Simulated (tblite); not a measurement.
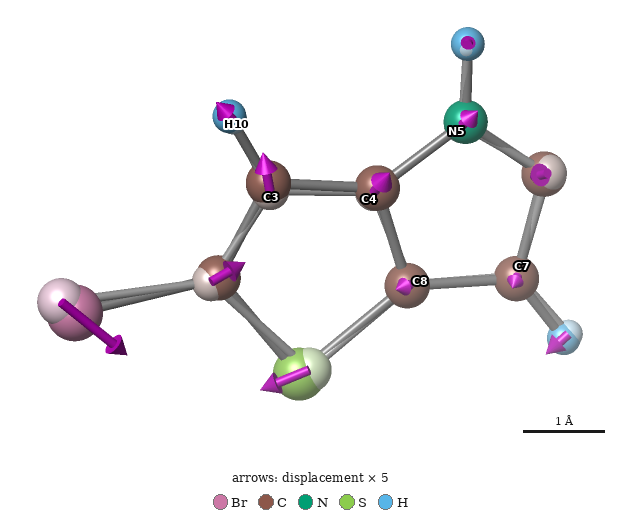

A relaxation of C$_{6}$H$_{3}$BrNS (multiplicity 2). The starting structure is drawn faded, the final one solid; purple arrows show the displacements, 5 times their true length. The two geometries are superimposed by the best rigid fit.

The picture is a ball-and-stick view, seen at a tilt.

Theory: tblite 0.8.0, GFN2-xTB geometry optimisation, gas phase. 

**Atoms of which element are displaced furthest, and by how much?**

Bromine: up to 0.23 Å, against 0.14 Å for sulfur.

**Describe the change and its energy.**

The Br atom moves most after the best rigid fit: 0.23 Å. Largest moves by element: Br 0.23 Å, S 0.14 Å, C 0.11 Å, H 0.08 Å, N 0.07 Å. Some distances before and after: Br–S 3.434 → 3.132 Å, C–S 1.639 → 1.731 Å, C–S 1.817 → 1.749 Å, Br–C 1.936 → 1.878 Å. Among the angles between lasting bonds that change: Br–C–S 132.4° → 119.4°, C–C–S 102.5° → 115.1°, C–S–C 96.6° → 89.4°. The energy falls by 0.785 eV in 34 geometry steps. Cost: 0.23 s on 1 thread of Arm Neoverse V2 (shared host).
